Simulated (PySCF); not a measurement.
# CH3F3Si (methyltrifluorosilane): levels of theory compared

Wanted: a comparison of 6 runs (HF/3-21G, B2PLYP/6-31G*, CAM-B3LYP/6-31G*, M06-2X/6-31G*, wB97M-V/6-31G*, wB97X/6-31G*) of CH3F3Si (methyltrifluorosilane). Input form: a Python script.

The results are computed with PySCF 2.14.0.

1 further run of the same task is left out (set aside as unsound or not needed).

### Step 1. The molecule

CH3F3Si: 8 atoms, total charge 0, spin state singlet. As SMILES, `C[Si](F)(F)F`. Geometry: relaxed at PBE0-D4/def2-TZVP.

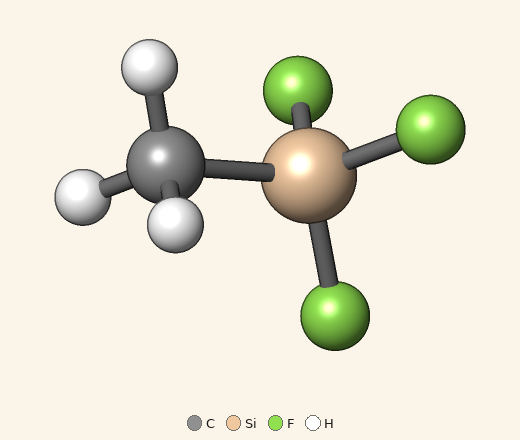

Viewed from a chosen angle; carbon grey, silicon light orange, fluorine green, hydrogen white.

### Step 2. The energy at HF/3-21G (run 1)

Contents of run.py:

```python
# C[Si](F)(F)F
from pyscf import gto, scf

mol = gto.M(
    atom=[
    ('C', (-0.805300, -0.182700, 0.524000)),
    ('Si', (0.702800, 0.141500, -0.456400)),
    ('F', (1.973400, -0.547200, 0.179200)),
    ('F', (0.569400, -0.403000, -1.932400)),
    ('F', (1.014000, 1.686000, -0.557800)),
    ('H', (-1.002200, -1.255200, 0.579500)),
    ('H', (-0.690300, 0.199900, 1.540100)),
    ('H', (-1.669800, 0.303700, 0.067900)),
],
    verbose=3,
    max_memory=1860,
    basis='3-21g',
)

calc0 = scf.RHF(mol)
calc0.conv_tol = 1e-10
calc0.kernel()
if not calc0.converged:
    calc0 = calc0.newton().run(calc0.mo_coeff, calc0.mo_occ)

etot = calc0.e_tot
print('E = %.10f Eh' % etot)
```

Command:

```console
$ OMP_NUM_THREADS=1 python run.py
```

The log of the run:

```text
converged SCF energy = -623.733725934976
E = -623.7337259350 Eh
```

Wall time 0.92 s (1 thread of Intel Xeon Platinum 8259CL at 2.50GHz (Skylake/Cascade Lake), shared host); peak memory 0.11 GiB.

### Step 3. The energy at B2PLYP/6-31G(d) (spherical functions) (run 2)

Contents of input.xyz:

```xyz
8

C     -0.805300    -0.182700     0.524000
Si     0.702800     0.141500    -0.456400
F      1.973400    -0.547200     0.179200
F      0.569400    -0.403000    -1.932400
F      1.014000     1.686000    -0.557800
H     -1.002200    -1.255200     0.579500
H     -0.690300     0.199900     1.540100
H     -1.669800     0.303700     0.067900
```

Contents of job.py:

```python
from pyscf import gto, dft, mp

molecule = gto.M(
    atom='input.xyz',
    charge=0,
    max_memory=1860,
    verbose=3,
    basis='6-31g*',
    spin=0,
)

myscf = dft.RKS(molecule, xc='0.53*HF + 0.47*B88, 0.73*LYP')
myscf.conv_tol = 1e-10
myscf.grids.level = 5
myscf.kernel()
if not myscf.converged:
    myscf = myscf.newton().run(myscf.mo_coeff, myscf.mo_occ)

pt = mp.MP2(myscf, frozen=9).run()
e_final = myscf.e_tot + 0.27 * pt.e_corr
print('PT2 part  %.8f' % (0.27 * pt.e_corr))
print('Final energy', e_final)
```

Command:

```console
$ OMP_NUM_THREADS=1 python job.py
```

The log of the run:

```text
converged SCF energy = -628.480163539103
E(RMP2) = -629.350862629015  E_corr = -0.870699089912193
E(SCS-RMP2) = -629.320080520346  E_corr = -0.839916981242808
PT2 part  -0.23508875
Final energy -628.7152522933794
```

Run time: 17 s. Hardware: 1 thread of Intel Xeon Platinum 8259CL at 2.50GHz (Skylake/Cascade Lake), shared host; peak memory 0.41 GiB.

Runs 3 to 5 aren't shown in full; the table further down has their settings and results.

### Step 4. The energy at wB97X/6-31G(d) (spherical functions) (run 6)

Contents of job.py:

```python
from pyscf import gto, dft

mol = gto.M(
    atom='''
C   -0.805300  -0.182700   0.524000
Si   0.702800   0.141500  -0.456400
F    1.973400  -0.547200   0.179200
F    0.569400  -0.403000  -1.932400
F    1.014000   1.686000  -0.557800
H   -1.002200  -1.255200   0.579500
H   -0.690300   0.199900   1.540100
H   -1.669800   0.303700   0.067900
''',
    basis='6-31g*',
    max_memory=1860,
    verbose=3,
)

calc0 = dft.RKS(mol)
calc0.xc = 'wb97x'
calc0.conv_tol = 1e-10
calc0.grids.level = 5
calc0.kernel()
if not calc0.converged:
    calc0 = calc0.newton().run(calc0.mo_coeff, calc0.mo_occ)

energy = calc0.e_tot
print('Final energy', energy)
```

Command:

```console
$ OMP_NUM_THREADS=1 python job.py
```

The log of the run:

```text
converged SCF energy = -629.03784974587
Final energy -629.0378497458698
```

Run time: 30 s. Hardware: 1 thread of Intel Xeon Platinum 8259CL at 2.50GHz (Skylake/Cascade Lake), shared host; peak memory 0.41 GiB.

### Step 5. All runs side by side

```
run                                   level  frozen core orbitals  integration grid  energy (Eh)  dipole moment (D)  HOMO energy (eV)  LUMO energy (eV)  wall time
  1                                HF/3-21G                     –                 –  -623.733726               3.01            -14.25              5.71     0.92 s
  2     B2PLYP/6-31G* (spherical functions)                     9                 5  -628.715252               2.39            -11.68              2.86       17 s
  3  CAM-B3LYP/6-31G* (spherical functions)                     –                 5  -629.031377               2.32            -11.61              2.66       29 s
  4     M06-2X/6-31G* (spherical functions)                     –                 5  -628.974821               2.31            -11.58              2.56       26 s
  5    wB97M-V/6-31G* (spherical functions)                     –                 5  -629.007615               2.29            -12.48              3.52      2 min
  6      wB97X/6-31G* (spherical functions)                     –                 5  -629.037850               2.33            -12.67              3.98       30 s
```

### Step 6. Summary of results

```
            quantity          value
 run 6: total energy  -629.03785 Eh
run 6: dipole moment         2.33 D
  run 6: HOMO energy      -12.67 eV
  run 6: LUMO energy        3.98 eV
run 6: HOMO–LUMO gap       16.65 eV
```

**Reading.** The dipole moment (its size) runs from 2.29 D (wB97M-V/6-31G*) to 3.01 D (HF/3-21G). The two ends differ in method and basis. The HOMO–LUMO gap runs from 14.14 eV (M06-2X/6-31G*) to 19.96 eV (HF/3-21G). Totals of different functionals can't be ranked against each other. All runs together took 3.7 min, the longest 2 min.
